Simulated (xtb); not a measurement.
Run report: GeBH5Br (charge −1), property calculation

- system: GeBH5Br, charge −1, SMILES [GeH3][BH2-]Br
- method: GFN2-xTB (xtb 6.7.1)

The geometry comes from this level: GFN2-xTB.

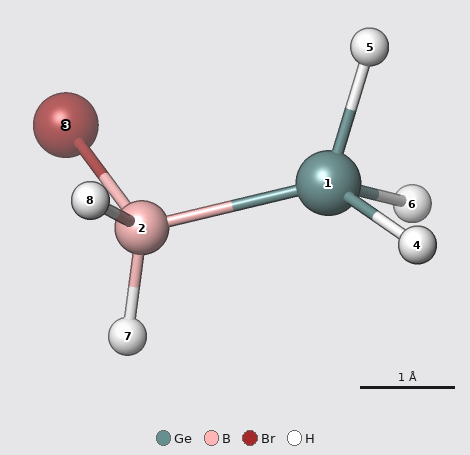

Fig. 1: The input geometry (ball-and-stick view, seen at a tilt; atoms are numbered from 1 in the order of the input). Sticks mark near contacts.

Results in brief:

| quantity | value |
| --- | --- |
| outcome | converged |
| electrons treated | 20 |
| total energy | −10.081802 hartree |
| dispersion energy | −0.006759 hartree |
| basis functions | 29 |
| HOMO | −5.61 eV |
| LUMO | 1.47 eV |
| hardware | 1 thread of Intel Xeon @ 2.90GHz (Ice Lake), 16 GiB of memory available, shared host |
| peak memory | 0.073 GiB |

Remarks:

Settings noted for this run: method = gfn2-xtb; task = vfukui; x = {"guess": "sad"}; partner = base.

Input (geo.gen):
```
8 C
 Ge B Br H
   1  1     -0.60414000      0.64111000     -0.26215000
   2  2      0.65834000     -0.92925000      0.12524000
   3  3      1.74416000     -0.42756000      1.74088000
   4  4     -1.60077000      0.60416000     -1.44882000
   5  4     -0.03109000      2.04258000     -0.55609000
   6  4     -1.61703000      1.10216000      0.80594000
   7  4      0.03684000     -1.92405000      0.38704000
   8  4      1.41370000     -1.10915000     -0.79204000
```

File xtb.inp:
```
$scc
   guess=sad
$end
```

Launch command:
```bash
xtb geo.gen --json --vfukui -I xtb.inp -c -1 > run.log 2> xtb.err
```

Log:
```
* xtb version 6.7.1
   ID    Z sym.   atoms
    1   32 Ge     1
    2    5 B      2
    3   35 Br     3
    4    1 H      4-8

           -------------------------------------------------
          |                Calculation Setup                |
           -------------------------------------------------

          program call               : xtb geo.gen --json --vfukui -I xtb.inp -c -1
          coordinate file            : geo.gen
          omp threads                :                     1

           -------------------------------------------------
          |                 G F N 2 - x T B                 |
           -------------------------------------------------

      * Hamiltonian:
        H0-scaling (s, p, d)           1.850000    2.230000    2.230000
        zeta-weighting                 0.500000
      * Dispersion:
        s8                             2.700000
        a1                             0.520000
        a2                             5.000000
        s9                             5.000000
      * Repulsion:
        kExp                           1.500000    1.000000
        rExp                           1.000000
      * Coulomb:
        alpha                          2.000000
        third order                    shell-resolved
        anisotropic                    true
        a3                             3.000000
        a5                             4.000000
        cn-shift                       1.200000
        cn-exp                         4.000000
        max-rad                        5.000000

          ...................................................
          :                      SETUP                      :
          :.................................................:
          :  # basis functions                  29          :
          :  # atomic orbitals                  27          :
          :  # shells                           13          :
          :  # electrons                        20          :
          :  max. iterations                   250          :
          :  Hamiltonian                  GFN2-xTB          :
          :  restarted?                      false          :
          :  GBSA solvation                  false          :
          :  PC potential                    false          :
          :  electronic temp.          300.0000000     K    :
          :  accuracy                    1.0000000          :
          :  -> integral cutoff          0.2500000E+02      :
          :  -> integral neglect         0.1000000E-07      :
          :  -> SCF convergence          0.1000000E-05 Eh   :
          :  -> wf. convergence          0.1000000E-03 e    :
          :  Broyden damping             0.4000000          :
          :  net charge                         -1          :
          :  unpaired electrons                  0          :
          ...................................................

 iter      E             dE          RMSdq      gap      omega  full diag
   1     -9.9220102 -0.992201E+01  0.854E+00    6.73       0.0  T
   2    -10.0814297 -0.159420E+00  0.692E+00    7.36       1.0  T
   3    -10.1022108 -0.207811E-01  0.364E+00    7.02       1.0  T
   4    -10.0875806  0.146302E-01  0.328E+00    7.40       1.0  T
   5    -10.1164103 -0.288297E-01  0.139E+00    6.85       1.0  T
   6    -10.0938837  0.225266E-01  0.251E+00    7.01       1.0  T
   7    -10.1158894 -0.220057E-01  0.114E+00    7.02       1.0  T
   8    -10.1196372 -0.374772E-02  0.350E-01    7.09       1.0  T
   9    -10.1200108 -0.373608E-03  0.800E-02    7.08       1.0  T
  10    -10.1200252 -0.143905E-04  0.186E-02    7.08       1.9  T
  11    -10.1200253 -0.180536E-06  0.167E-02    7.08       2.1  T
  12    -10.1200252  0.153384E-06  0.134E-02    7.08       2.6  T
  13    -10.1200259 -0.689042E-06  0.496E-03    7.08       7.1  T
  14    -10.1200259 -0.587220E-07  0.150E-03    7.08      23.6  T
  15    -10.1200259  0.966217E-08  0.216E-03    7.08      16.4  T
  16    -10.1200259 -0.155239E-07  0.793E-05    7.08     445.7  T
  17    -10.1200259 -0.107061E-10  0.160E-05    7.08    2205.5  T

   *** convergence criteria satisfied after 17 iterations ***

         #    Occupation            Energy/Eh            Energy/eV
      -------------------------------------------------------------
         1        2.0000           -0.6545167             -17.8103
       ...           ...                  ...                  ...
         4        2.0000           -0.2779296              -7.5628
         5        2.0000           -0.2701940              -7.3524
         6        2.0000           -0.2610909              -7.1046
         7        2.0000           -0.2558774              -6.9628
         8        2.0000           -0.2414299              -6.5696
         9        2.0000           -0.2210746              -6.0157
        10        2.0000           -0.2062126              -5.6113 (HOMO)
        11                          0.0539634               1.4684 (LUMO)
        12                          0.0656773               1.7872
        13                          0.0822806               2.2390
        14                          0.1201612               3.2698
        15                          0.2008365               5.4650
       ...                                ...                  ...
        27                          1.4055458              38.2468
      -------------------------------------------------------------
                  HL-Gap            0.2601760 Eh            7.0797 eV
             Fermi-level           -0.0761246 Eh           -2.0715 eV

 SCC (total)                   0 d,  0 h,  0 min,  0.005 sec
 SCC setup                      ...        0 min,  0.000 sec (  1.458%)
 Dispersion                     ...        0 min,  0.000 sec (  0.520%)
 classical contributions        ...        0 min,  0.000 sec (  0.265%)
 integral evaluation            ...        0 min,  0.001 sec ( 14.133%)
 iterations                     ...        0 min,  0.003 sec ( 58.756%)
 molecular gradient             ...        0 min,  0.001 sec ( 23.344%)
 printout                       ...        0 min,  0.000 sec (  1.357%)

         :::::::::::::::::::::::::::::::::::::::::::::::::::::
         ::                     SUMMARY                     ::
         :::::::::::::::::::::::::::::::::::::::::::::::::::::
         :: total energy             -10.081802311197 Eh    ::
         :: gradient norm              0.000169914803 Eh/a0 ::
         :: HOMO-LUMO gap              7.079749435005 eV    ::
         ::.................................................::
         :: SCC energy               -10.120023452572 Eh    ::
         :: -> isotropic ES            0.132307952299 Eh    ::
         :: -> anisotropic ES         -0.013464795619 Eh    ::
         :: -> anisotropic XC         -0.026990751962 Eh    ::
         :: -> dispersion             -0.006759347339 Eh    ::
         :: repulsion energy           0.038221141375 Eh    ::
         :: add. restraining           0.000000000000 Eh    ::
         :: total charge              -1.000000000000 e     ::
         :::::::::::::::::::::::::::::::::::::::::::::::::::::

Fukui index Calculation

Run single point for reduced species

 iter      E             dE          RMSdq      gap      omega  full diag
   1     -9.8156014 -0.981560E+01  0.102E+01    0.32       0.0  T
   2     -9.4374753  0.378126E+00  0.683E+00    2.76       1.0  T
   3     -9.4589548 -0.214795E-01  0.741E+00    0.41       1.0  T
   4     -9.8533811 -0.394426E+00  0.590E+00    0.32       1.0  T
   5     -9.8976214 -0.442403E-01  0.380E+00    0.16       1.0  T
   6     -9.8799028  0.177186E-01  0.623E+00    0.37       1.0  T
   7     -9.8633339  0.165689E-01  0.658E+00    0.51       1.0  T
   8     -9.8750288 -0.116949E-01  0.695E+00    0.43       1.0  T
   9     -9.8519239  0.231049E-01  0.782E+00    0.64       1.0  T
  10     -9.9260878 -0.741639E-01  0.374E+00    0.13       1.0  T
  11     -9.9496196 -0.235318E-01  0.258E+00    0.01       1.0  T
  12     -9.8624256  0.871939E-01  0.716E+00    0.60       1.0  T
  13     -9.9284109 -0.659852E-01  0.405E+00    0.15       1.0  T
  14     -9.9381002 -0.968933E-02  0.378E+00    0.04       1.0  T
  15     -9.9538012 -0.157011E-01  0.981E-01    0.05       1.0  T
  16     -9.9508010  0.300027E-02  0.177E+00    0.06       1.0  T
  17     -9.9547764 -0.397540E-02  0.670E-02    0.03       1.0  T
  18     -9.9544038  0.372605E-03  0.569E-01    0.04       1.0  T
  19     -9.9547052 -0.301468E-03  0.260E-01    0.03       1.0  T
  20     -9.9547559 -0.506715E-04  0.142E-01    0.03       1.0  T
  21     -9.9547742 -0.183152E-04  0.534E-02    0.03       1.0  T
  22     -9.9547767 -0.243996E-05  0.199E-02    0.03       1.8  T
  23     -9.9547770 -0.319518E-06  0.571E-03    0.03       6.2  T
  24     -9.9547770 -0.138546E-07  0.302E-03    0.03      11.7  T
  25     -9.9547770  0.326938E-08  0.345E-03    0.03      10.2  T
  26     -9.9547770 -0.154120E-07  0.109E-04    0.03     324.5  T
  27     -9.9547770  0.424176E-10  0.222E-04    0.03     159.1  T
     SCC iter.                  ...        0 min,  0.004 sec
     gradient                   ...        0 min,  0.001 sec

Run single point for oxidized species

 iter      E             dE          RMSdq      gap      omega  full diag
   1     -9.7868622 -0.978686E+01  0.405E+00    7.08       0.0  T
   2     -9.7951831 -0.832090E-02  0.266E+00    6.80       1.0  T
   3     -9.7827099  0.124732E-01  0.322E+00    7.18       1.0  T
   4     -9.8042410 -0.215311E-01  0.153E+00    7.29       1.0  T
   5     -9.8071369 -0.289588E-02  0.132E+00    7.04       1.0  T
   6     -9.8108204 -0.368351E-02  0.695E-01    7.12       1.0  T
   7     -9.8106001  0.220284E-03  0.866E-01    7.23       1.0  T
   8     -9.8115318 -0.931704E-03  0.397E-01    7.15       1.0  T
   9     -9.8115746 -0.427439E-04  0.232E-01    7.12       1.0  T
  10     -9.8116229 -0.482816E-04  0.146E-01    7.10       1.0  T
  11     -9.8116908 -0.679334E-04  0.462E-02    7.11       1.0  T
  12     -9.8116975 -0.674014E-05  0.162E-02    7.11       2.2  T
  13     -9.8116982 -0.677708E-06  0.524E-03    7.12       6.7  T
  14     -9.8116983 -0.778931E-07  0.543E-04    7.12      65.1  T
  15     -9.8116983  0.279991E-09  0.653E-04    7.12      54.1  T
     SCC iter.                  ...        0 min,  0.002 sec
     gradient                   ...        0 min,  0.001 sec

Fukui functions:
     #        f(+)     f(-)     f(0)
     1Ge      0.059    0.044    0.052
     2B      -0.014   -0.021   -0.018
     3Br      0.248    0.309    0.278
     4H       0.164    0.154    0.159
     5H       0.141    0.127    0.134
     6H       0.141    0.127    0.134
     7H       0.131    0.130    0.131
     8H       0.131    0.130    0.130
           -------------------------------------------------
          |                Property Printout                |
           -------------------------------------------------

    * Orbital Energies and Occupations

         #    Occupation            Energy/Eh            Energy/eV
      -------------------------------------------------------------
         1        2.0000           -0.6545167             -17.8103
         2        2.0000           -0.4294771             -11.6867
         3        2.0000           -0.3402864              -9.2597
         4        2.0000           -0.2779296              -7.5628
         5        2.0000           -0.2701940              -7.3524
         6        2.0000           -0.2610909              -7.1046
         7        2.0000           -0.2558774              -6.9628
         8        2.0000           -0.2414299              -6.5696
         9        2.0000           -0.2210746              -6.0157
        10        2.0000           -0.2062126              -5.6113 (HOMO)
        11                          0.0539634               1.4684 (LUMO)
        12                          0.0656773               1.7872
        13                          0.0822806               2.2390
        14                          0.1201612               3.2698
        15                          0.2008365               5.4650
        16                          0.2044041               5.5621
        17                          0.2349474               6.3932
        18                          0.2395922               6.5196
        19                          0.2513651               6.8400
        20                          0.2692446               7.3265
        21                          0.2826249               7.6906
       ...                                ...                  ...
        27                          1.4055458              38.2468
      -------------------------------------------------------------
                  HL-Gap            0.2601760 Eh            7.0797 eV
             Fermi-level           -0.0761246 Eh           -2.0715 eV

     #   Z          covCN         q      C6AA      α(0)
     1  32 Ge       3.845     0.099   169.666    23.376
     2   5 B        3.636     0.280    17.820     6.883
     3  35 Br       0.966    -0.447   197.762    22.674
     4   1 H        0.923    -0.178     9.298     4.769
     5   1 H        0.926    -0.155     7.968     4.414
     6   1 H        0.926    -0.155     7.967     4.414
     7   1 H        0.926    -0.222    12.606     5.552
     8   1 H        0.926    -0.222    12.605     5.552

 Mol. C6AA /au·bohr⁶  :       2212.550083
 Mol. C8AA /au·bohr⁸  :     101055.590663
 Mol. α(0) /au        :         77.633577

Wiberg/Mayer (AO) data.
largest (>0.10) Wiberg bond orders for each atom

 ---------------------------------------------------------------------------
     #   Z sym  total        # sym  WBO       # sym  WBO       # sym  WBO
 ---------------------------------------------------------------------------
     1  32 Ge   3.384 --     6 H    0.876     5 H    0.876     4 H    0.865
                             2 B    0.720
     2   5 B    3.510 --     8 H    0.937     7 H    0.937     3 Br   0.743
                             1 Ge   0.720
     3  35 Br   0.762 --     2 B    0.743
     4   1 H    0.968 --     1 Ge   0.865
     5   1 H    0.976 --     1 Ge   0.876
     6   1 H    0.976 --     1 Ge   0.876
     7   1 H    0.951 --     2 B    0.937
     8   1 H    0.951 --     2 B    0.937
 ---------------------------------------------------------------------------

Topologies differ in total number of bonds
Writing topology from bond orders to xtbtopo.mol

molecular dipole:
                 x           y           z       tot (Debye)
 q only:       -0.821       0.133      -0.868
   full:       -1.609      -0.179      -2.003       6.547
molecular quadrupole (traceless):
                xx          xy          yy          xz          yz          zz
 q only:       -2.112       5.067       1.706      -6.887       2.400       0.406
  q+dip:       -4.246       6.014       8.886     -18.570       2.641      -4.639
   full:       -4.297       6.055       8.362     -17.451       3.007      -4.065

           -------------------------------------------------
          | TOTAL ENERGY              -10.081802311197 Eh   |
          | GRADIENT NORM               0.000169914803 Eh/α |
          | HOMO-LUMO GAP               7.079749435005 eV   |
           -------------------------------------------------

------------------------------------------------------------------------
------------------------------------------------------------------------
 total:
 *  cpu-time:     0 d,  0 h,  0 min,  0.022 sec
 * ratio c/w:     1.000 speedup
 SCF:
 *  cpu-time:     0 d,  0 h,  0 min,  0.005 sec
 * ratio c/w:     1.000 speedup
```

Standard error:
```
normal termination of xtb
```

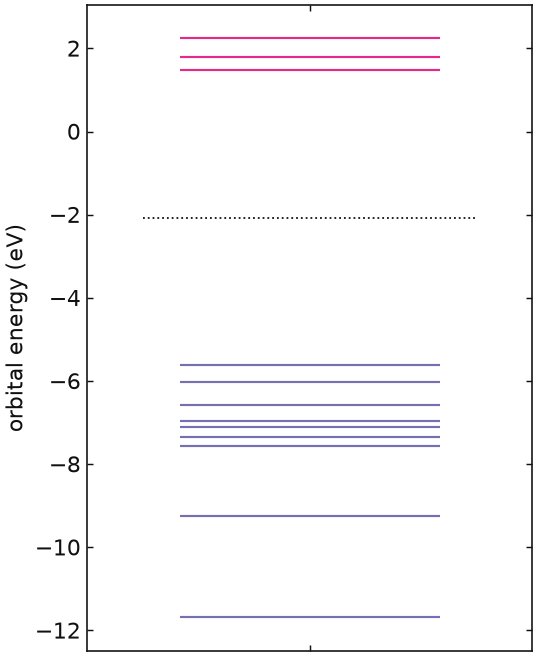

Fig. 2: Orbital energies near the frontier; the dotted line parts filled from empty levels, and levels within 0.02 eV of each other stand side by side. Highest filled −5.61 eV, lowest empty 1.47 eV, 7.08 eV apart.

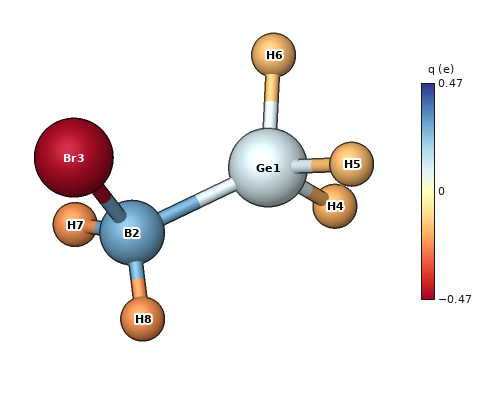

Fig. 3: Mulliken charges, as the colour of each atom (ball-and-stick view, seen at a tilt; atoms are numbered from 1 in the order of the input). By element: Ge +0.10, B +0.28, Br −0.45 and H −0.22 to −0.16 e.
